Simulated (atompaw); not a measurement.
Input of atompaw 4.2.0.5:

```
Bk 97
GGA-PBESOL scalarrelativistic loggrid 2001 logderivrange -6 5 276
7 7 6 5 0 0
7 0 1.75
7 1 0.25
6 2 0
5 3 9
0 0 0
c
c
c
c
c
v
v
c
c
c
c
v
v
c
c
c
v
c
v
3
2.34 1.82 2.22 1.98
n
n
y
0.25
n
y
1
n
custom polynom vanderbiltortho sinc
4 -0.5 ultrasoft
1.76
1.94
2.30
1.94
2.34
2.34
1.32
1.32
```

Launched with:
```bash
atompaw < Bk.input > Bk.log
```

Functional and relativity: PBEsol, scalar-relativistic.

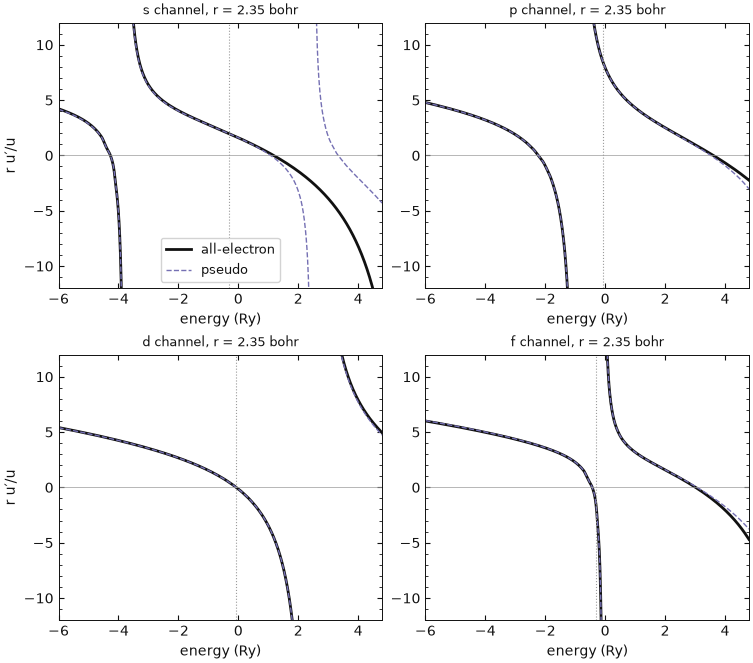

Logarithmic derivatives r u′/u at the test radius against energy, all-electron atom (solid) and pseudo-atom (dashed). Here u = r R(r). The dotted line marks the reference energy of the channel.

Where do the curves cross zero?

Answer. s: all-electron -4.3 and 1.2 Ry, pseudo -4.3, 1.1 and 3.3 Ry; p: all-electron -2.2 and 3.6 Ry, pseudo -2.2 and 3.5 Ry; d: all-electron -0.1 Ry, pseudo -0.1 Ry; f: all-electron -0.4 and 3.0 Ry, pseudo -0.4 and 3.1 Ry.

Where are the poles, the energies at which the radial function vanishes at the test radius?

Answer. s: all-electron at -3.8 Ry, pseudo at -3.8 and 2.5 Ry; p: all-electron at -0.9 Ry, pseudo at -0.9 Ry; d: all-electron at 2.5 Ry, pseudo at 2.5 Ry; f: all-electron at -0.1 Ry, pseudo at -0.1 Ry.

Timing: the atompaw run behind this took 29 s of wall time on one thread (processor not recorded).
